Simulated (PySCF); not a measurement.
Single-point calculation, with input and output: CdN

CdN, multiplicity 4, computed with UHF/sbkjc, mp2 (PySCF 2.14.0).

Some settings of this run were made unusual or wrong on purpose.

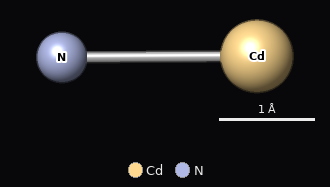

Figure 1. The structure as given in the input (ball-and-stick view, seen on its broad side). Sticks mark near contacts.

## The input
```python
from pyscf import gto, scf, mp

mol = gto.M(
    atom='Cd 0 0 0; N 0 0 2.055',
    basis='sbkjc',
    ecp={'Cd': 'sbkjc', 'N': 'sbkjc'},
    charge=0,
    spin=3,
    verbose=4,
)
mf = scf.UHF(mol)
mf = mf.density_fit(auxbasis='weigend')
mf.kernel()
mp.MP2(mf).kernel()
mf.dip_moment()
print('orbital energies (hartree):', [e[max(0, n-3):n+3].round(4) for e, n in zip(mf.mo_energy, mol.nelec)])
```

Launched with:
```bash
python input.py
```

## Output
```
PySCF version 2.14.0

[INPUT] verbose = 4
[INPUT] num. atoms = 2
[INPUT] num. electrons = 25
[INPUT] charge = 0
[INPUT] spin (= nelec alpha-beta = 2S) = 3
[INPUT] symmetry False subgroup None
[INPUT] Mole.unit = angstrom
[INPUT] Symbol           X                Y                Z      unit          X                Y                Z       unit  Magmom
[INPUT]  1 Cd     0.000000000000   0.000000000000   0.000000000000 AA    0.000000000000   0.000000000000   0.000000000000 Bohr   0.0
[INPUT]  2 N      0.000000000000   0.000000000000   2.055000000000 AA    0.000000000000   0.000000000000   3.883387185981 Bohr   0.0

nuclear repulsion = 25.750715859854
number of shells = 15
number of NR pGTOs = 73
number of NR cGTOs = 39
basis = sbkjc
ecp = {'Cd': 'sbkjc', 'N': 'sbkjc'}

******** <class 'pyscf.df.df_jk.DFUHF'> ********
method = DFUHF
initial guess = minao
damping factor = 0
level_shift factor = 0
DIIS = <class 'pyscf.scf.diis.CDIIS'>
diis_start_cycle = 1
diis_space = 8
diis_damp = 0
SCF conv_tol = 1e-09
SCF conv_tol_grad = None
SCF max_cycles = 50
direct_scf = False
number electrons alpha = 14  beta = 11
Set gradient conv threshold to 3.16228e-05
******** <class 'pyscf.df.df.DF'> ********
auxbasis = weigend
init E= -145.727326267582
  alpha nocc = 14  HOMO = 0.543728437307796  LUMO = 0.57298517696993
  beta  nocc = 11  HOMO = 0.14860196340469  LUMO = 0.167610232627494

WARN: HOMO 0.543728437307796 >= LUMO 0.167610232627494

cycle= 1 E= -149.810903571121  delta_E= -4.08  |g|= 6.16  |ddm|= 7.49
  alpha nocc = 14  HOMO = -1.47908078939144  LUMO = -1.27518856597527
  beta  nocc = 11  HOMO = -2.11221857243707  LUMO = -2.01977826883558

WARN: HOMO -1.47908078939144 >= LUMO -2.01977826883558

cycle= 2 E= -153.048935391247  delta_E= -3.24  |g|= 6.54  |ddm|= 9.65
  alpha nocc = 14  HOMO = -0.77846799775505  LUMO = -0.270020014440524
  beta  nocc = 11  HOMO = -1.05227412959274  LUMO = -0.956822927171207

WARN: HOMO -0.77846799775505 >= LUMO -0.956822927171207

cycle= 3 E= -173.87020274901  delta_E= -20.8  |g|=  1.9  |ddm|= 6.38
  alpha nocc = 14  HOMO = -0.138582200074345  LUMO = 0.135106275085672
  beta  nocc = 11  HOMO = -0.27898388038909  LUMO = -0.0903682769788971
  HOMO = -0.138582200074  LUMO = -0.0903682769789  gap/eV = 1.31197
cycle= 4 E= -172.821112896277  delta_E= 1.05  |g|= 1.68  |ddm|= 2.28
  alpha nocc = 14  HOMO = -0.380825191871184  LUMO = 0.0650252138429282
  beta  nocc = 11  HOMO = -0.361431447097578  LUMO = -0.158217770652103
  HOMO = -0.361431447098  LUMO = -0.158217770652  gap/eV = 5.52973
cycle= 5 E= -174.881505616236  delta_E= -2.06  |g|= 0.596  |ddm|= 1.62
  alpha nocc = 14  HOMO = -0.303015607399518  LUMO = 0.163396701975103
  beta  nocc = 11  HOMO = -0.319477198736396  LUMO = 0.0327892256986004
  HOMO = -0.3030156074  LUMO = 0.0327892256986  gap/eV = 9.13771
cycle= 6 E= -175.023057580397  delta_E= -0.142  |g|= 0.0782  |ddm|= 0.714
  alpha nocc = 14  HOMO = -0.284071755593812  LUMO = 0.159354689020666
  beta  nocc = 11  HOMO = -0.303496047978062  LUMO = 0.0282215393758198
  HOMO = -0.284071755594  LUMO = 0.0282215393758  gap/eV = 8.49793
cycle= 7 E= -175.031204992803  delta_E= -0.00815  |g|= 0.0254  |ddm|= 0.171
  alpha nocc = 14  HOMO = -0.290373352574251  LUMO = 0.159880630671886
  beta  nocc = 11  HOMO = -0.311314722842872  LUMO = 0.032175661337134
  HOMO = -0.290373352574  LUMO = 0.0321756613371  gap/eV = 8.77701
cycle= 8 E= -175.032389130111  delta_E= -0.00118  |g|= 0.00925  |ddm|= 0.0723
  alpha nocc = 14  HOMO = -0.289237702776048  LUMO = 0.160354541659514
  beta  nocc = 11  HOMO = -0.309710689865011  LUMO = 0.0347292881052024
  HOMO = -0.289237702776  LUMO = 0.0347292881052  gap/eV = 8.81559
cycle= 9 E= -175.032707178392  delta_E= -0.000318  |g|= 0.00545  |ddm|= 0.0438
  alpha nocc = 14  HOMO = -0.288096255803359  LUMO = 0.160199519508138
  beta  nocc = 11  HOMO = -0.309375164122639  LUMO = 0.0364813617367377
  HOMO = -0.288096255803  LUMO = 0.0364813617367  gap/eV = 8.83221
cycle= 10 E= -175.032837498486  delta_E= -0.00013  |g|= 0.00366  |ddm|= 0.0275
  alpha nocc = 14  HOMO = -0.285983838354894  LUMO = 0.160056867093449
  beta  nocc = 11  HOMO = -0.307036054236986  LUMO = 0.0381377942935215
  HOMO = -0.285983838355  LUMO = 0.0381377942935  gap/eV = 8.81980
cycle= 11 E= -175.032941751273  delta_E= -0.000104  |g|= 0.00137  |ddm|= 0.0387
  alpha nocc = 14  HOMO = -0.284926885235638  LUMO = 0.15987624644051
  beta  nocc = 11  HOMO = -0.305738507071901  LUMO = 0.038457100307359
  HOMO = -0.284926885236  LUMO = 0.0384571003074  gap/eV = 8.79973
cycle= 12 E= -175.032958668818  delta_E= -1.69e-05  |g|= 0.0003  |ddm|= 0.0195
  alpha nocc = 14  HOMO = -0.284729144613913  LUMO = 0.159846639768856
  beta  nocc = 11  HOMO = -0.305575449955295  LUMO = 0.0384739324153927
  HOMO = -0.284729144614  LUMO = 0.0384739324154  gap/eV = 8.79480
cycle= 13 E= -175.03295909973  delta_E= -4.31e-07  |g|= 6.7e-05  |ddm|= 0.00337
  alpha nocc = 14  HOMO = -0.284707409209678  LUMO = 0.159845254425702
  beta  nocc = 11  HOMO = -0.305571640160784  LUMO = 0.0384579818174355
  HOMO = -0.28470740921  LUMO = 0.0384579818174  gap/eV = 8.79378
cycle= 14 E= -175.032959108676  delta_E= -8.95e-09  |g|= 1.41e-05  |ddm|= 0.000381
  alpha nocc = 14  HOMO = -0.284705405929054  LUMO = 0.159846647416326
  beta  nocc = 11  HOMO = -0.305578906667272  LUMO = 0.0384617601949309
  HOMO = -0.284705405929  LUMO = 0.0384617601949  gap/eV = 8.79383
cycle= 15 E= -175.032959108998  delta_E= -3.22e-10  |g|= 2.82e-06  |ddm|= 5.43e-05
  alpha nocc = 14  HOMO = -0.284705338164096  LUMO = 0.159845973807098
  beta  nocc = 11  HOMO = -0.305577715834049  LUMO = 0.0384601633852393
  HOMO = -0.284705338164  LUMO = 0.0384601633852  gap/eV = 8.79378
```

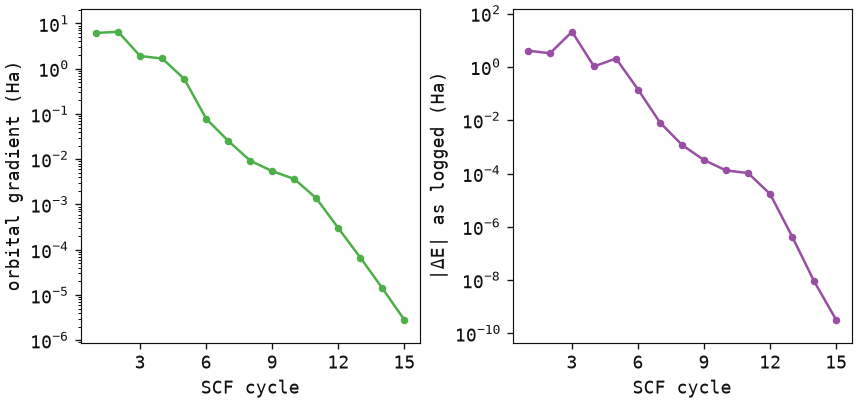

Figure 2. Convergence of the self-consistent field: orbital gradient and size of the energy change against the SCF cycle. The residual falls almost steadily, with no more than small rises.

```
Extra cycle  E= -175.032959109006  delta_E= -8.44e-12  |g|= 1.4e-06  |ddm|= 4.19e-06
converged SCF energy = -175.032959109006  <S^2> = 3.8288891  2S+1 = 4.039252

******** <class 'pyscf.mp.dfump2.DFUMP2'> ********
nocc = (np.int64(14), np.int64(11)), nmo = (39, 39)
E(DFUMP2) = -175.276980164415  E_corr = -0.244021055409065
E(SCS-DFUMP2) = -175.260056574424  E_corr = -0.227097465417799
E_corr(same-spin) = -0.0758397704689373
E_corr(oppo-spin) = -0.168181284940128
Dipole moment(X, Y, Z, Debye): -0.00000,  0.00000, -1.10468
orbital energies (hartree): [array([-0.5279, -0.51  , -0.2847,  0.0567,  0.0567,  0.1192]), array([-0.716 , -0.6792, -0.3056,  0.0385,  0.046 ,  0.046 ])]
```

## Outcome

```json
{"quantity": "outcome", "value": "converged"}
{"quantity": "SCF energy", "value": "−175.032959 hartree"}
{"quantity": "⟨S²⟩", "value": "3.829"}
{"quantity": "dipole moment", "value": "1.10 D"}
{"quantity": "hardware", "value": "1 CPU thread, shared host"}
{"quantity": "wall time", "value": "0.65 s"}
```

Some settings of this run were drawn to be unusual or wrong. It converged; results that depend on the unusual settings are not reference values.
